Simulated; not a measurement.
CH$_{6}$SeSi (SMILES C[Se][SiH3])

Input file:

```
basis:
  gaussian: {orbitals: def2-TZVPD}
crystal:
  periodic: [false, false, false]
  atoms:
    - symbol: C
      position_ang: [0.930032, 0.641253, 1.753393]
    - symbol: Se
      position_ang: [0.151840, 0.997179, -0.029975]
    - symbol: Si
      position_ang: [0.212036, -1.168523, -0.772063]
    - symbol: H
      position_ang: [0.284696, -0.047372, 2.329849]
    - symbol: H
      position_ang: [1.950588, 0.226146, 1.657786]
    - symbol: H
      position_ang: [0.978770, 1.617050, 2.271246]
    - symbol: H
      position_ang: [1.619471, -1.705960, -0.802973]
    - symbol: H
      position_ang: [-0.611604, -2.077671, 0.102988]
    - symbol: H
      position_ang: [-0.355944, -1.147952, -2.162657]
hamiltonian: {xc: {name: PBE0}}
output: {forces: true, orbitals: {seedname: orbitals}}
```

Command:

```sh
dft run input.yaml --threads 2 --pin off --max-ram 4350MiB --events-out events.jsonl --progress --plain --runs-dir runs
```

Geometry: PBE-D3(BJ)/def2-SVP.

All numbers below come from isolated molecule in a Gaussian basis; Kohn-Sham density functional theory, functional PBE0.

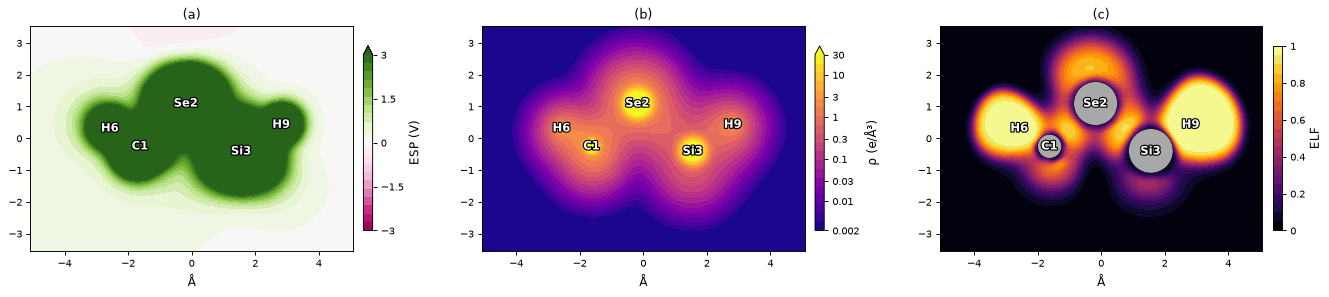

Figure 1. (a) molecular electrostatic potential; (b) electron density; (c) electron localisation function on the plane of atoms C1, Se2 and Si3. Grey discs cover the atomic cores in the ELF map.

### Describe what can be read from this map.

- The section cuts through C, Se, Si and H sites.
- C–Se (1.98 Å): the density is about 0.94 e/Å³ at the midpoint; the ELF peaks at about 0.90 between the atoms: a shared electron pair.
- Si–Se (2.29 Å): ρ at the midpoint is about 0.72 e/Å³, with its minimum of 0.62 e/Å³ about 0.8 Å from Si; the ELF peaks at about 0.90 between the atoms (a shared electron pair).
- C–H (1.11 Å): the density is about 2 e/Å³ at the midpoint; the ELF climbs to about 1 towards the hydrogen, as it does in any bond to H; a covalent bond by its length.
- Si–H (1.50 Å): ρ at the midpoint is about 0.79 e/Å³; the ELF climbs to about 1 towards the hydrogen.
- The ELF also peaks beside Se2, away from the bonds: lone-pair regions.
- In this plane, outside the dense part of the molecule, the potential is most negative (−0.3 V) near Se2.

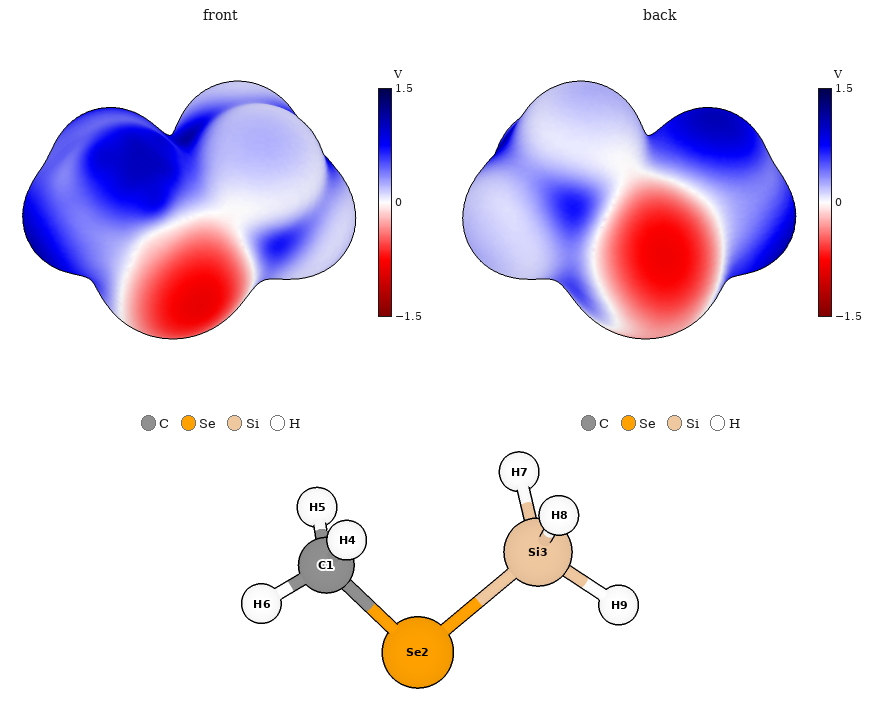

Figure 2. The electrostatic potential painted on the density surface at 0.002 e/bohr³, seen from the front and from behind; the colour scale runs from red (negative) to blue (positive). The bare structure is drawn below in the same view.

### Describe the electrostatic potential map.

The most negative region (about −0.8 V, or −18 kcal/mol for a unit charge) lies over Se2, the most positive (about +1.1 V, or +25 kcal/mol for a unit charge) over Si3 and H6.

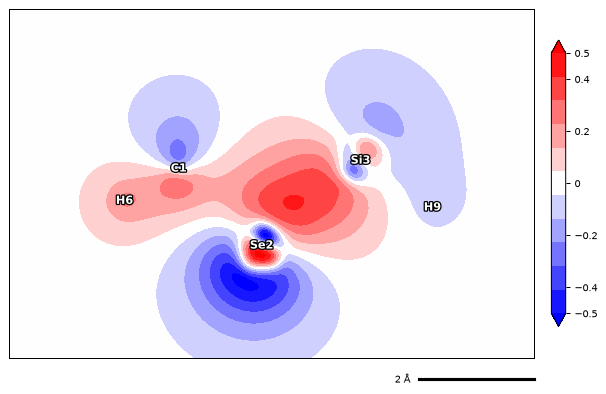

Figure 3. The HOMO−1 on the plane of atoms Se2, Si3 and H9 (values in Å⁻³ᐟ²; the overall sign is arbitrary).

### What is the character of this orbital?

It lies mainly on Se2 (about 60 %), Si3 (about 20 %) and C1 (about 5 %). Its energy is −8.51 eV.

The run behind this (9 atoms in its input) took 2.2 s on 2 threads of AMD EPYC 9R45 (Zen 5). The host was shared, so the time is rough. The program was a development build.
